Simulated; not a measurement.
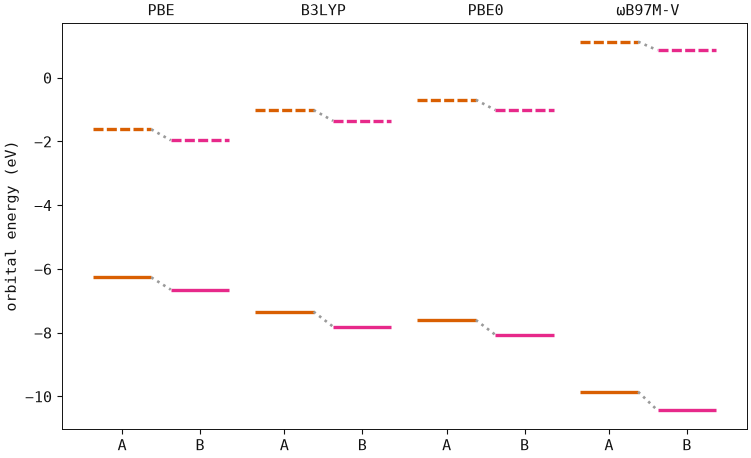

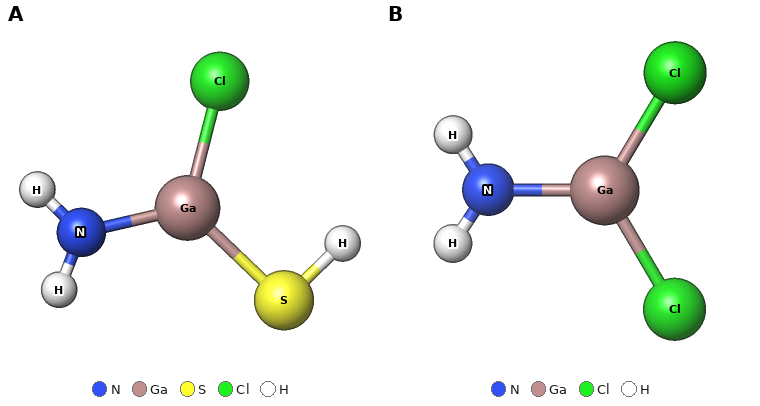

One change: A, GaNH₃SCl (SMILES [NH2][Ga]([SH])[Cl]), becomes B, GaNH₂Cl₂ (SMILES [NH2][Ga]([Cl])[Cl]). SH on Ga is replaced by Cl. HOMO (solid) and LUMO (dashed) computed in def2-TZVPP at PBE0-D4/def2-TZVP geometries, both minima by their frequencies, gas phase. Empty levels above zero depend strongly on the basis.

What does the change do to HOMO and LUMO?

PBE: the HOMO falls by 0.38 eV, the LUMO falls by 0.34 eV, and the separation goes from 4.65 to 4.69 eV. B3LYP: the HOMO falls by 0.47 eV, the LUMO falls by 0.34 eV, and the separation goes from 6.33 to 6.46 eV. PBE0: the HOMO falls by 0.46 eV, the LUMO falls by 0.32 eV, and the separation goes from 6.91 to 7.05 eV. ωB97M-V: the HOMO falls by 0.58 eV, the LUMO falls by 0.27 eV, and the separation goes from 10.98 to 11.30 eV.

Do the functionals agree on the effect?

They agree on the direction for both levels; the HOMO shift lies between −0.58 and −0.38 eV and the LUMO shift between −0.34 and −0.27 eV, while the separations themselves differ by up to 6.6 eV between functionals.
